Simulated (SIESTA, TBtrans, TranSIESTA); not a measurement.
# B chain with one bond drawn out by 0.9 Å: electron transport, part 4 of 4

Aim: the current through B chain with one bond drawn out by 0.9 Å as the bias grows, with the potential solved under bias. The current runs along the third cell vector; the first and last atoms are layers of the leads.

SIESTA 5.4.2, TranSIESTA 5.4.2 and TBtrans 5.4.2; PBE, numerical atomic orbitals (SZP), PseudoDojo norm-conserving files converted to PSML; Green functions with half-infinite leads (the session's first sound run).

So far, transmission at the Fermi level: step 4 (T(E) at 0 V, case first run) 0.719; step 6 (bias 0.1 V) 0.719; step 8 (bias 0.2 V) 0.720; step 10 (bias 0.4 V) 0.724; step 13 (bias 0.7 V) 0.740.

### Step 16. Self-consistent junction, 0 V: pole = 0.5

This step: PBE, numerical atomic orbitals (SZP), PseudoDojo norm-conserving files converted to PSML; open system by non-equilibrium Green functions (TranSIESTA 5.4.2).

Changed here: pole 0.5 eV. The poles that the contour encloses set how far it stays from the real axis.

DEV.fdf

```
SystemLabel DEV
NumberOfAtoms 14
NumberOfSpecies 1
%block ChemicalSpeciesLabel
  1 5 B
%endblock ChemicalSpeciesLabel
LatticeConstant 1.0 Ang
%block LatticeVectors
  9.000000 0.000000 0.000000
  0.000000 9.000000 0.000000
  0.000000 0.000000 22.600000
%endblock LatticeVectors
AtomicCoordinatesFormat Ang
%block AtomicCoordinatesAndAtomicSpecies
  4.500000 4.500000 0.775000 1
  4.500000 4.500000 2.325000 1
  4.500000 4.500000 3.875000 1
  4.500000 4.500000 5.425000 1
  4.500000 4.500000 6.975000 1
  4.500000 4.500000 8.525000 1
  4.500000 4.500000 10.075000 1
  4.500000 4.500000 12.525000 1
  4.500000 4.500000 14.075000 1
  4.500000 4.500000 15.625000 1
  4.500000 4.500000 17.175000 1
  4.500000 4.500000 18.725000 1
  4.500000 4.500000 20.275000 1
  4.500000 4.500000 21.825000 1
%endblock AtomicCoordinatesAndAtomicSpecies
XC.Functional GGA
XC.Authors PBE
PAO.BasisSize SZP
PAO.EnergyShift 0.01 Ry
PAO.SplitNorm 0.15
Mesh.Cutoff 250 Ry
ElectronicTemperature 300 K
Spin non-polarized
MaxSCFIterations 200
SCF.MustConverge true
SCF.DM.Tolerance 0.002
SCF.H.Tolerance 0.03 eV
TS.SCF.DM.Tolerance 0.0001
TS.SCF.H.Tolerance 2.205e-04 Ry
SCF.Mixer.Method Pulay
SCF.Mixer.Weight 0.1
SCF.Mixer.History 10
WriteMullikenPop 1
%block kgrid.MonkhorstPack
  1 0 0 0.0
  0 1 0 0.0
  0 0 7 0.0
%endblock kgrid.MonkhorstPack
%block TS.Elecs
  Left
  Right
%endblock TS.Elecs
%block TS.Elec.Left
  HS ELEC.TSHS
  chemical-potential Left
  semi-inf-direction -A3
  electrode-position 1
  bulk true
  Eta 0.0001 eV
  Out-of-core true
  tbt.Out-of-core false
%endblock TS.Elec.Left
%block TS.Elec.Right
  HS ELEC.TSHS
  chemical-potential Right
  semi-inf-direction +A3
  electrode-position end -1
  bulk true
  Eta 0.0001 eV
  Out-of-core true
  tbt.Out-of-core false
%endblock TS.Elec.Right
%block TS.ChemPots
  Left
  Right
%endblock TS.ChemPots
%block TS.ChemPot.Left
  mu V/2
  contour.eq
    begin
      C-Left
      T-Left
    end
%endblock TS.ChemPot.Left
%block TS.Contour.C-Left
  part circle
  from -30.0 eV + V/2 to -10 kT + V/2
  points 25
  method g-legendre
%endblock TS.Contour.C-Left
%block TS.Contour.T-Left
  part tail
  from prev to inf
  points 10
  method g-fermi
%endblock TS.Contour.T-Left
%block TS.ChemPot.Right
  mu -V/2
  contour.eq
    begin
      C-Right
      T-Right
    end
%endblock TS.ChemPot.Right
%block TS.Contour.C-Right
  part circle
  from -30.0 eV - V/2 to -10 kT - V/2
  points 25
  method g-legendre
%endblock TS.Contour.C-Right
%block TS.Contour.T-Right
  part tail
  from prev to inf
  points 10
  method g-fermi
%endblock TS.Contour.T-Right
TS.Elecs.Neglect.Principal true
TS.Contours.Eq.Pole 0.5 eV
%block TS.Contours.nEq
  neq
%endblock TS.Contours.nEq
%block TS.Contour.nEq.neq
  part line
  from -|V|/2 - 5 kT to |V|/2 + 5 kT
  delta 0.02 eV
  method mid-rule
%endblock TS.Contour.nEq.neq
SaveElectrostaticPotential true
DM.UseSaveDM true
SolutionMethod transiesta
TS.Voltage 0 eV
TS.SCF.dQ.Converge false
TS.Contours.nEq.Eta 0.005 eV
```

Launch:

```bash
$ OMP_NUM_THREADS=1 mpirun -n 2 siesta DEV.fdf > main.v0.scf0.out
```

Log:

```text
[...]
initatomlists: Number of atoms, orbitals, and projectors:     14   126   112
siesta: k-grid: Number of k-points = 4
ts: Voltage                                         =    0.0000 Volts
Attempting to read DM, EDM from TSDE file... Failed...
Attempting to read DM from file... Failed...
InitMesh: MESH = 90 x 90 x 216 = 1749600
[...]
iscf     Eharris(eV)        E_KS(eV)     FreeEng(eV)     dDmax    Ef(eV) dHmax(eV)
[...]
ts-scf:    8    -1563.513047    -1563.494893    -1563.494893  0.000178 -6.560800  0.026752
[...]
ts-q:    10.807    13.944     1.140    13.944     1.140  0.704E-04
ts-scf:   11    -1563.451509    -1563.459474    -1563.459474  0.000071 -6.560800  0.000777
[...]
SCF Convergence by DM+H criterion
max |DM_out - DM_in|         :     0.0000707715
max |H_out - H_in|      (eV) :     0.0007767291
     Q(TS) - Q(dev)          :     0.0000704381
SCF cycle converged after 11 iterations
Total charge                  [Q]  :     42.00007
Excess charge                [dQ]  :  7.04381E-05
siesta:         Total =   -1080.143286
siesta:         Fermi =      -6.560800
dhscf: Vacuum level (max, mean) =   -0.048630   -0.127299 eV
Job completed
```

The job ended after 24 s (2 MPI ranks of Arm Neoverse V1, shared host; peak memory 0.58 GiB).

Numbers from this step:

| Property | Result |
| --- | --- |
| excess charge of the open region | 7.04e-5 e |

The open region is not held to a fixed charge; it ends 7.0e-5 electron over neutrality, which is small. The largest force on an atom between the electrode layers and over 3 Å from them is 5.6 eV/Å, so this geometry lies far from its minimum at this level.

### Step 17. T(E) at 0 V: pole = 0.5

This step: PBE, numerical atomic orbitals (SZP), PseudoDojo norm-conserving files converted to PSML; open system by non-equilibrium Green functions (TBtrans 5.4.2).

TBT.fdf

```
TS.Voltage 0 eV
%block TBT.k
  1 0 0 0.0
  0 1 0 0.0
  0 0 1 0.0
%endblock TBT.k
%block TBT.Contour.line
  from -2.0125 eV to 2.0125 eV
  delta 0.025 eV
  method mid-rule
%endblock TBT.Contour.line
TBT.T.Bulk true
TBT.DOS.Gf true
TBT.T.Eig 3
TBT.Elecs.Eta 0.0001 eV
TBT.DOS.A true
TBT.Current.Orb true
%include DEV.fdf
```

Launch:

```bash
$ OMP_NUM_THREADS=1 mpirun -n 2 tbtrans TBT.fdf > main.v0.tbt0.out
```

Log:

```text
[set-up: chosen lines alone; mixer, timer, moment and ruler lines and repeats of a warning are left out throughout]
                           *  WELCOME TO TBtrans  *
reinit: Reading from file TBT.fdf
reinit: System Label: DEV
tbt: Number of transport k-points = 1
tbt: Electronic temperature (reference)             =  300.0000 K
tbt: No applied bias
tbt:           >> Electrodes <<
tbt: >> Left
tbt:   Chemical shift                               =    0.000000 eV
tbt:   Electronic temperature                       =  300.000000 K
[...]
tbt:   Electronic temperature                       =  300.000000 K
tbt:   Electrode self-energy imaginary Eta          =  0.1000E-03 eV
ts:              >> TBtrans contour <<
 Left principal cell is perfect!
 Right principal cell is perfect!
Region (4): [A]-device
  [ 6 -- 9 ]
  [ 1 -- 5 ]
  [ 6 -- 9 ]
  [ 10 -- 14 ]
  [ 6 -- 9 ]
Region (2): [TRI] device region
tbt: [memory] sum of electrode and sparse: 442.688 kB
tbt: Estimated file size of DEV.TBT.nc: 929.734 kB
[...]
Currents (ensure entire Fermi function window):
Left -> Right, V [V] / I [A]:  0.00000     V /  0.00000     A
Left -> Right, V [V] / P [W]:  0.00000     V /  0.00000     W
```

The job ended after 1.5 s (2 MPI ranks; peak memory 0.19 GiB).

Numbers from this step:

| Quantity | Value |
| --- | --- |
| transmission at the Fermi level | 0.7189 |

One spin; set to 0 where a lead has no channel. Transmission against energy, zero at the Fermi level:

```tsv
energy (eV)	transmission
-2.000	0
-1.800	0
-1.600	0
-1.400	0
-1.200	0
-1.000	0
-0.800	0.258
-0.600	0.574
-0.400	0.691
-0.200	0.724
-0.150	0.725
0.000	0.719
0.200	0.698
0.400	0.671
0.600	0.643
0.800	0.618
1.000	0.596
1.200	0.578
1.400	0.563
1.600	0.552
1.800	0.544
2.000	0.539
```

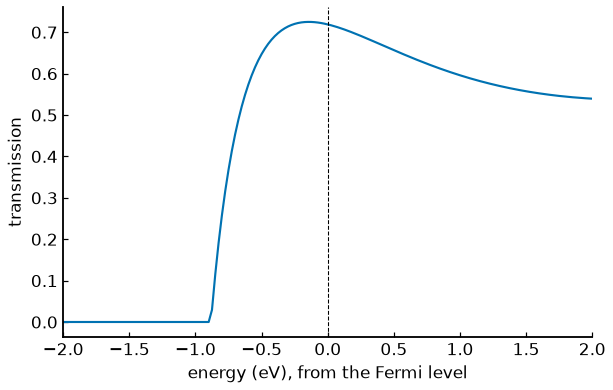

Transmission against energy.

The conductance is 0.718 G0, within 0.5 % of that of the case first run. The largest eigenchannels at the Fermi level pass 0.36 and 0.36.

### Step 18. The I-V curve

This step: PBE, numerical atomic orbitals (SZP), PseudoDojo norm-conserving files converted to PSML; open system by non-equilibrium Green functions (SIESTA post-processed).

The run finished with changed settings (pole = 0.5); it serves as a test.

### Step 19. What came out

```yaml
conductance_first_run: 0.718 G₀
conductance_pole_0p5_ev_no_harm_here: 0.718 G₀
current_at_0p7_v_first_run: 39.9 μA
```

What this shows: The junction conducts 0.718 G0 at zero bias and carries 39.9 μA at 0.7 V. In the case first run the junction passes 36 % of what the lead's channels allow. At 0.7 V the self-consistent current is 1.0 times what the zero-bias transmission gives. The geometry stands as built, unrelaxed; at zero bias the first case bears forces up to 5.6 eV/Å on atoms away from the electrode layers. The leads are evenly spaced chains of single atoms, an idealisation: real ones can dimerise or buckle, and some carry moments. Of the session's 20 records, 5 are not shown: repeated electrode runs and relaxations, cycles of the same form as earlier ones, some side tests of settings, or summaries that rest on unsound runs.

[Logs are printed without paths, hosts, clocks, repeated set-up lines and the standing remarks that a program may print on its own settings, such as how far it seeks lower states.]

[Hosts, paths, dates, database ids (printed as entryN), source tags and the programs' standing remarks are cut or masked in the printed files.]

[The hand estimate by Mott's formula is printed only where it lies within 25 % of the full integral.]
